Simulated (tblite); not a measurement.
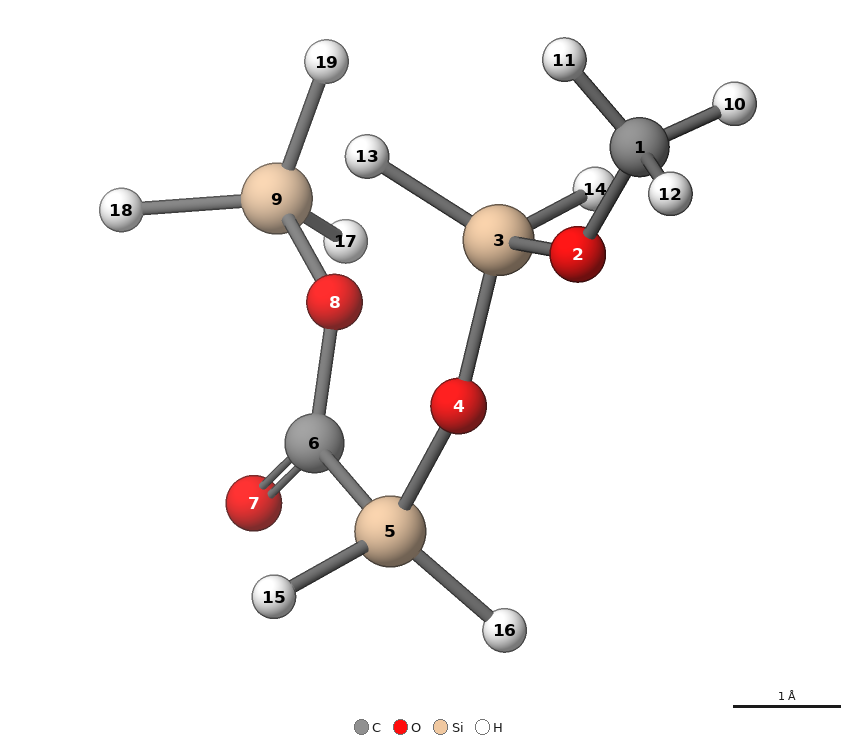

Atoms carry their numbers in the input. The geometry was computed by an optimisation with GFN2-xTB. A GFN2-xTB frequency run at this geometry shows a minimum.

> What is the geometry at Si9?

Si9 has 4 neighbours (O8 at 1.66, H17 at 1.46, H18 at 1.46, H19 at 1.46 Å); the arrangement is tetrahedral.

> Describe the coordination of atom 3.

Si3 has 4 neighbours (O2 at 1.61, O4 at 1.62, H13 at 1.46, H14 at 1.46 Å); the arrangement is tetrahedral.

> How are the neighbours of atom 2 arranged?

O2 has 2 neighbours (C1 at 1.39, Si3 at 1.61 Å); the arrangement is bent.

> Describe the coordination of atom 8.

O8 has 2 neighbours (C6 at 1.33, Si9 at 1.66 Å); the arrangement is bent.

> Which bond is the longest?

Si5–C6, 1.917 Å.

> What is the dihedral angle O7–C6–O8–Si9?

1° in size, that is syn (eclipsed).

Run time: the GFN2-xTB harmonic vibrations run behind this (19 atoms in its input) took 3.3 s on one thread of Intel Xeon at 2.5 GHz, with a peak memory of 0.18 GiB. The host was shared, so the time is rough.
